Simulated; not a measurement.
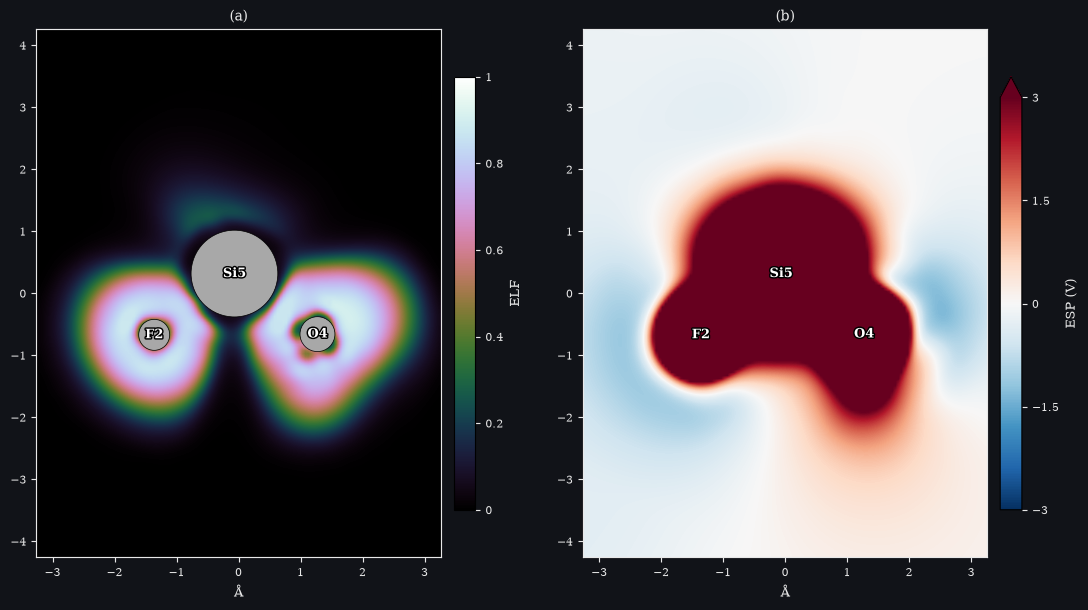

Figure. CH$_{4}$FO$_{2}$Si (SMILES [CH2][Si](O)(O)F) (doublet). (a) ELF; (b) electrostatic potential on the plane of atoms F2, Si5 and O4. Grey discs cover the atomic cores in the ELF map.

Geometry: B3LYP-D3(BJ)/def2-SVP.

Computed with an electronic-structure code, isolated molecule in a Gaussian basis; Kohn-Sham density functional theory, functional PBE0.

The calculation's input:

```
crystal:
  periodic: [false, false, false]
  atoms:
    - {symbol: C, position_ang: [0.530403, 0.444260, 1.705001]}
    - {symbol: F, position_ang: [3.107768, 0.754782, 0.686379]}
    - {symbol: O, position_ang: [1.071371, 0.509872, -1.076316]}
    - {symbol: O, position_ang: [2.038441, -1.601329, 0.197574]}
    - {symbol: Si, position_ang: [1.695772, 0.012177, 0.360415]}
    - {symbol: H, position_ang: [-0.550981, 0.304332, 1.605526]}
    - {symbol: H, position_ang: [0.865415, 0.837325, 2.670558]}
    - {symbol: H, position_ang: [1.457133, 0.122503, -1.871525]}
    - {symbol: H, position_ang: [2.627023, -2.001576, 0.848006]}
basis:
  gaussian: {orbitals: def2-TZVPD}
hamiltonian: {xc: pbe0}
magnetization: {spin_polarized: true, initial_magnetization: 1}
output: {forces: true, orbitals: {seedname: orbitals}}
```

Run with:

```sh
dft run input.yaml --threads 2 --pin off --max-ram 4350MiB --events-out events.jsonl --progress --plain --runs-dir runs
```

Q: What do the fields say about this system?

A: The section cuts through F, O and Si sites. Si–F (1.63 Å): the ELF peaks at about 0.85 in the valence shell of F, 0.6 Å from its nucleus, and is about 0.55 at the midpoint. Si–O (1.66 Å): the ELF peaks at about 0.85 between the atoms: a polar covalent bond. The ELF also peaks beside F2 and O4, away from the bonds: non-bonding electrons, paired or unpaired. Outside the dense part of the molecule the potential is most negative (−1.3 V) near O4.

The run behind this (9 atoms in its input) took 8.7 s on 2 threads of Arm Neoverse V2. The host was shared, and the program was a development build.
